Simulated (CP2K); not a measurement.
**B3LYP/6-31G(d) (spherical functions) run of BSiN2H5 (SMILES N[SiH]1BN1)**

Aim: the vertical ionisation energy of BSiN2H5 at B3LYP/6-31G* (spherical functions), from 2 runs. 

The calculation is run with CP2K 2026.2.

2 further runs of the same task are left out: 2 set aside as unsound or not needed.

## 1. The structure to begin with

The species is BSiN2H5 (9 atoms), meant as a singlet with charge 0. SMILES: `N[SiH]1BN1`. Geometry: relaxed at PBE0-D4/def2-TZVP. This is one conformer, not always the lowest.

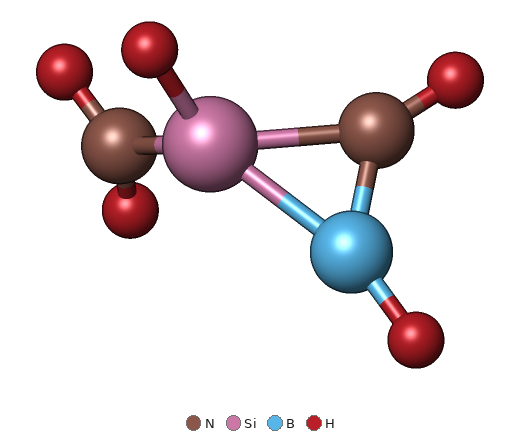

The structure, seen from a chosen angle (nitrogen brown, silicon pink, boron blue, hydrogen red).

## 2. A single-point energy at B3LYP/6-31G(d) (spherical functions)

mol.inp

```
&GLOBAL
  PROJECT_NAME mol
  RUN_TYPE ENERGY
  PRINT_LEVEL MEDIUM
&END
&FORCE_EVAL
  METHOD QUICKSTEP
  &DFT
    BASIS_SET_FILE_NAME ./6_31gs.basis
    POTENTIAL_FILE_NAME POTENTIAL
    ! Quickstep
    &QS
      METHOD GAPW
      EPS_DEFAULT 1.0E-10
    &END
    &MGRID
      CUTOFF 280
      REL_CUTOFF 50
      NGRIDS 4
    &END
    ! no periodic images
    &POISSON
      PERIODIC NONE
      POISSON_SOLVER MULTIPOLE
    &END
    &SCF
      SCF_GUESS ATOMIC
      EPS_SCF 1.0E-07
      MAX_SCF 80
      ADDED_MOS 5
      &DIAGONALIZATION
        ALGORITHM STANDARD
      &END
      &MIXING
        METHOD DIRECT_P_MIXING
        ALPHA 0.4
      &END
    &END
    &XC
      &XC_FUNCTIONAL
        &HYB_GGA_XC_B3LYP
        &END
      &END
      &HF
        FRACTION 0.2
        &SCREENING
          EPS_SCHWARZ 1.0E-10
        &END
        &MEMORY
          MAX_MEMORY 1050
        &END
      &END
    &END
    ! extra output
    &PRINT
      &MOMENTS
        PERIODIC F
        REFERENCE COM
        MAX_MOMENT 1
      &END
      &MO ON
        ENERGIES T
        OCCUPATION_NUMBERS T
        NDIGITS 6
        &EACH
          QS_SCF 0
        &END
        ADD_LAST NUMERIC
      &END
      &LOWDIN ON
      &END
      &HIRSHFELD OFF
      &END
      &MO_MOLDEN ON
        NDIGITS 8
      &END
    &END
  &END
  ! atoms, cell and kinds
  &SUBSYS
    ! vacuum box
    &CELL
      ABC 10 12.2 9.9
      PERIODIC NONE
    &END
    &COORD
      UNIT bohr
      N     -1.2052673     3.0010741     0.4123382
      Si     0.4892501     0.3316469     1.0024997
      B     -0.4420069    -3.0723167     0.2082478
      N      1.2292668    -1.8360579    -1.3953738
      H     -0.4181964     4.7305514     0.4023227
      H     -2.9513743     2.9806650    -0.3350484
      H      2.7234733     1.1733310     2.4664705
      H     -1.4008540    -5.1067959     0.2161847
      H      2.1429494    -2.2895922    -3.0101447
    &END
    &TOPOLOGY
      &CENTER_COORDINATES
      &END
    &END
    &KIND N
      BASIS_SET 6-31Gs
      POTENTIAL ALL
      LEBEDEV_GRID 194
      RADIAL_GRID 100
    &END
    &KIND Si
      BASIS_SET 6-31Gs
      POTENTIAL ALL
      LEBEDEV_GRID 194
      RADIAL_GRID 100
    &END
    &KIND B
      BASIS_SET 6-31Gs
      POTENTIAL ALL
      LEBEDEV_GRID 194
      RADIAL_GRID 100
    &END
    &KIND H
      BASIS_SET 6-31Gs
      POTENTIAL ALL
      LEBEDEV_GRID 194
      RADIAL_GRID 100
    &END
  &END
&END
```

Command:

```
$ OMP_NUM_THREADS=1 cp2k.psmp -i mol.inp > mol.out 2>&1
```

What it wrote (excerpt; [...] marks lines left out):

```text
CP2K| version string:                                       CP2K version 2026.2
[...]
 GLOBAL| Method name                                                        CP2K
[...]
 GLOBAL| Run type                                                         ENERGY
[...]
 DFT| Spin restricted Kohn-Sham (RKS) calculation                            RKS
 DFT| Multiplicity                                                             1
[...]
 DFT| Charge                                                                   0
[...]
 FUNCTIONAL| HYB_GGA_XC_B3LYP:
[...]
 QS| Method:                                                                GAPW
[...]
 QS| Density cutoff [a.u.]:                                                140.0
[...]
 QS| Relative density cutoff [a.u.]:                                        25.0
[...]
                             - Atoms:                                          9
[...]
                             - Spherical basis functions:                     70
[...]
 Number of electrons:                                                         38
[...]
     1 P_Mix/Diag. 0.40E+00    4.0     0.72470927      -427.6135375607 -4.28E+02
[...]
    15 DIIS/Diag.  0.10E-06    1.3     0.00000006      -426.8748237605  2.27E-13
  *** SCF run converged in    15 steps ***
[...]
  Overlap energy of the core charge distribution:               0.00001281045143
  Self energy of the core charge distribution:               -244.56426833425064
  Core Hamiltonian energy:                                   -180.18734527082628
  Hartree energy:                                              77.43733577423339
  Exchange-correlation energy:                                -11.35655902133085
  Hartree-Fock Exchange energy:                                -7.86796525800234
[...]
                     Mulliken Population Analysis
 #  Atom  Element  Kind  Atomic population                           Net charge
       1     N        1          7.847548                             -0.847548
       2     Si       2         13.597307                              0.402693
       3     B        3          4.832880                              0.167120
       4     N        1          7.575728                             -0.575728
       5     H        4          0.667901                              0.332099
       6     H        4          0.668038                              0.331962
       7     H        4          1.084346                             -0.084346
       8     H        4          1.022930                             -0.022930
       9     H        4          0.703322                              0.296678
 # Total charge                             38.000000                  0.000000
[...]
  Dipole moment [Debye]
    X=  0.9942529E-01 Y=  0.1452741E+01 Z= -0.1606723E+01  Total=      2.1683864
 ENERGY| Total FORCE_EVAL ( QS ) energy [hartree]           -426.874823760452955
[...]
```

Run time: 24 s. Hardware: 1 thread of Arm Neoverse V2, shared host; peak memory 0.66 GiB.

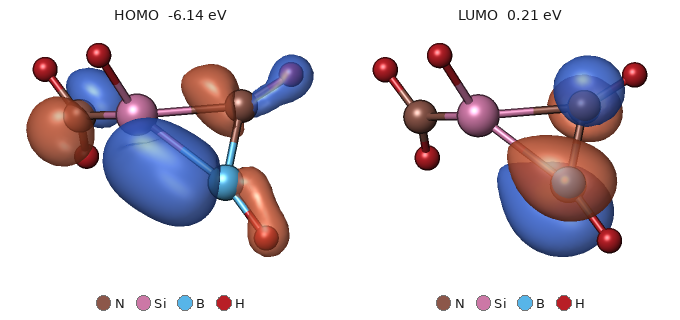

Frontier orbitals of this run, surfaces at ±0.2 Å^-3/2.

## 3. The doublet cation, same level

molecule.xyz

```xyz
9

N     -0.637800     1.588100     0.218200
Si     0.258900     0.175500     0.530500
B     -0.233900    -1.625800     0.110200
N      0.650500    -0.971600    -0.738400
H     -0.221300     2.503300     0.212900
H     -1.561800     1.577300    -0.177300
H      1.441200     0.620900     1.305200
H     -0.741300    -2.702400     0.114400
H      1.134000    -1.211600    -1.592900
```

mol.inp

```
&global
  project_name mol
  run_type ENERGY
  print_level MEDIUM
&end global
&force_eval
  method Quickstep
  &dft
    basis_set_file_name ./6_31gs.basis
    potential_file_name POTENTIAL
    charge 1
    multiplicity 2
    spin_polarized T
    &qs
      method GAPW
      eps_default 1.0E-10
    &end qs
    &mgrid
      cutoff 280
      rel_cutoff 50
      ngrids 4
    &end mgrid
    &poisson
      periodic NONE
      poisson_solver MULTIPOLE
    &end poisson
    &scf
      scf_guess ATOMIC
      eps_scf 1.0E-07
      max_scf 150
      added_mos 3
      &diagonalization
        algorithm STANDARD
      &end diagonalization
      &mixing
        method DIRECT_P_MIXING
        alpha 0.4
      &end mixing
    &end scf
    &xc
      &xc_functional
        &hyb_gga_xc_b3lyp
        &end hyb_gga_xc_b3lyp
      &end xc_functional
      &hf
        fraction 0.2
        &screening
          eps_schwarz 1.0E-10
        &end screening
        &memory
          max_memory 1050
        &end memory
      &end hf
    &end xc
    &print
      &moments
        periodic F
        reference COM
        max_moment 1
      &end moments
      &mo ON
        energies T
        occupation_numbers T
        ndigits 6
        &each
          qs_scf 0
        &end each
        add_last NUMERIC
      &end mo
      &lowdin ON
      &end lowdin
      &hirshfeld OFF
      &end hirshfeld
    &end print
  &end dft
  &subsys
    &cell
      abc 10 12.2 9.9
      periodic NONE
    &end cell
    &topology
      coord_file_name molecule.xyz
      coord_file_format XYZ
      &center_coordinates
      &end center_coordinates
    &end topology
    &kind N
      basis_set 6-31Gs
      potential ALL
      lebedev_grid 194
      radial_grid 100
    &end kind
    &kind Si
      basis_set 6-31Gs
      potential ALL
      lebedev_grid 194
      radial_grid 100
    &end kind
    &kind B
      basis_set 6-31Gs
      potential ALL
      lebedev_grid 194
      radial_grid 100
    &end kind
    &kind H
      basis_set 6-31Gs
      potential ALL
      lebedev_grid 194
      radial_grid 100
    &end kind
  &end subsys
&end force_eval
```

Command:

```
$ OMP_NUM_THREADS=1 cp2k.psmp mol.inp > mol.out
```

What it wrote (excerpt; [...] marks lines left out):

```text
CP2K| version string:                                       CP2K version 2026.2
[...]
 GLOBAL| Method name                                                        CP2K
[...]
 GLOBAL| Run type                                                         ENERGY
[...]
 DFT| Spin unrestricted (spin-polarized) Kohn-Sham calculation               UKS
 DFT| Multiplicity                                                             2
[...]
 DFT| Charge                                                                   1
[...]
 FUNCTIONAL| HYB_GGA_XC_B3LYP:
[...]
 QS| Method:                                                                GAPW
[...]
 QS| Density cutoff [a.u.]:                                                140.0
[...]
 QS| Relative density cutoff [a.u.]:                                        25.0
[...]
                             - Atoms:                                          9
[...]
                             - Spherical basis functions:                     70
[...]
 Number of electrons:                                                         19
[...]
     1 P_Mix/Diag. 0.40E+00    5.0     0.36576719      -420.7659883035 -4.21E+02
[...]
    26 DIIS/Diag.  0.13E-06    2.3     0.00000007      -426.5592723331 -7.39E-13
  *** SCF run converged in    26 steps ***
[...]
  Overlap energy of the core charge distribution:               0.00001281045012
  Self energy of the core charge distribution:               -244.56426833425064
  Core Hamiltonian energy:                                   -180.52766372246833
  Hartree energy:                                              77.75345797012776
  Exchange-correlation energy:                                -11.08546501460768
  Hartree-Fock Exchange energy:                                -7.80213420773767
[...]
  Ideal and single determinant S**2 :                    0.750000       0.757639
[...]
  Dipole moment [Debye]
    X= -0.6314117E+00 Y=  0.7457466E+00 Z= -0.1104560E+01  Total=      1.4747446
 ENERGY| Total FORCE_EVAL ( QS ) energy [hartree]           -426.559272333146282
[...]
```

It took 63 s on 1 thread of Arm Neoverse V2, shared host; peak memory 0.81 GiB.

## 4. What came out

At B3LYP/6-31G* (spherical functions):

| quantity | value |
| --- | --- |
| singlet BSiN2H5: total energy | -426.87482 Eh |
| singlet BSiN2H5: dipole moment | 2.17 D |
| singlet BSiN2H5: HOMO energy | -6.14 eV |
| singlet BSiN2H5: LUMO energy | 0.21 eV |
| singlet BSiN2H5: HOMO–LUMO gap | 6.35 eV |
| doublet cation: total energy | -426.55927 Eh |
| doublet cation: HOMO energy (highest over α and β) | -13.40 eV |
| doublet cation: LUMO energy (lowest over α and β) | -11.02 eV |
| doublet cation: ⟨S²⟩ | 0.758 |
| vertical ionisation energy (to the doublet cation) | 8.587 eV |

What this shows: The vertical ionisation energy comes to 8.59 eV (198 kcal/mol). The negative HOMO energy of the first species, 6.14 eV, lies 2.44 eV below that difference.
